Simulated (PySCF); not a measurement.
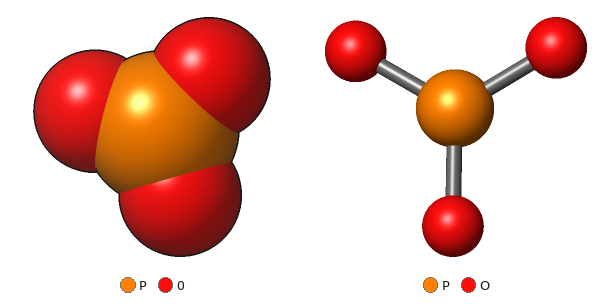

Two views of one molecule.

Charge −1, singlet.

What does the picture show?

Formula PO₃⁻. SMILES: `O=P(=O)[O-]`. This geometry has D3h symmetry. All atoms lie on one plane. Coordination: 1 P trigonal planar.

More results for the same structure follow; atom numbers are the same in all pictures, views and colours differ. The geometry was computed by an optimisation with B3LYP/def2-SVPD.

## Electronic properties

Method: RKS-based B3LYP, P def2-SVPD, O def2-SVPD; non-relativistic; density fitting (PySCF 2.14.0).

Estimate the mean static polarisability.

Answer. 38.4 bohr³.

Give the HOMO energy (Kohn–Sham orbital) at this level.

Answer. −2.29 eV.

What is the harmonic zero-point energy?

Answer. 28.8 kJ/mol.

What is the ideal-gas entropy at 298 K (rigid rotor, harmonic)?

Answer. 260.2 J/(mol K).

## Thermal motion

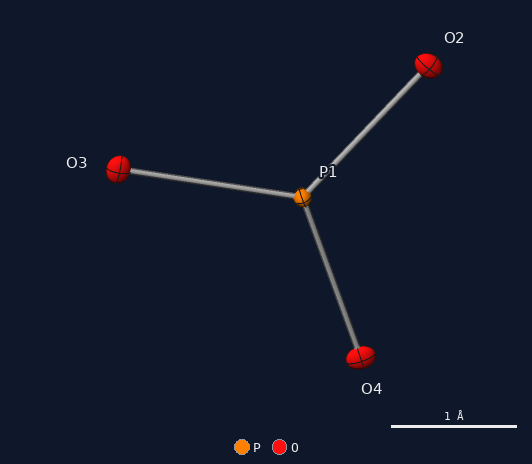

Displacement ellipsoids at the 50 % level, enlarged 2 times, from the internal vibrations of the free molecule (harmonic, no overall translation or rotation; no half-axis is drawn under 0.075 Å). Vibrations computed with RKS-based B3LYP, P def2-SVPD, O def2-SVPD; non-relativistic; density fitting (PySCF 2.14.0). Temperature: 400 K.

Give the displacement parameters, one line for each set of equivalent atoms.

| atom | U_eq (Å²) | rms amplitudes (Å) |
| --- | --- | --- |
| P1 | 0.00067 | 0.022, 0.022, 0.032 |
| O2, O3, O4 | 0.0010 | 0.021, 0.032, 0.040 |

## Charges

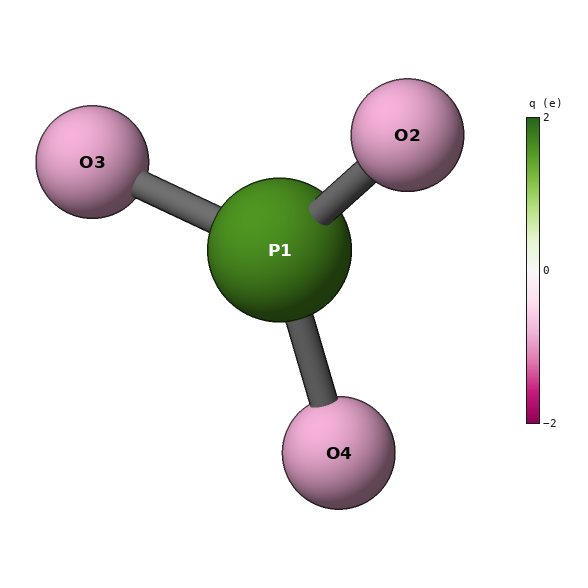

Atoms are coloured by their atomic polar tensor charges. Level of theory: RKS-based B3LYP, P def2-SVPD, O def2-SVPD; non-relativistic; density fitting (PySCF 2.14.0).

List the atomic polar tensor charges.

| atom | value (e) |
| --- | --- |
| P1 | 1.60 |
| O2 | −0.87 |
| O3 | −0.87 |
| O4 | −0.87 |

The PySCF run behind this (4 atoms in its input) took 8.4 s (wall time) on 4 threads (processor not recorded).
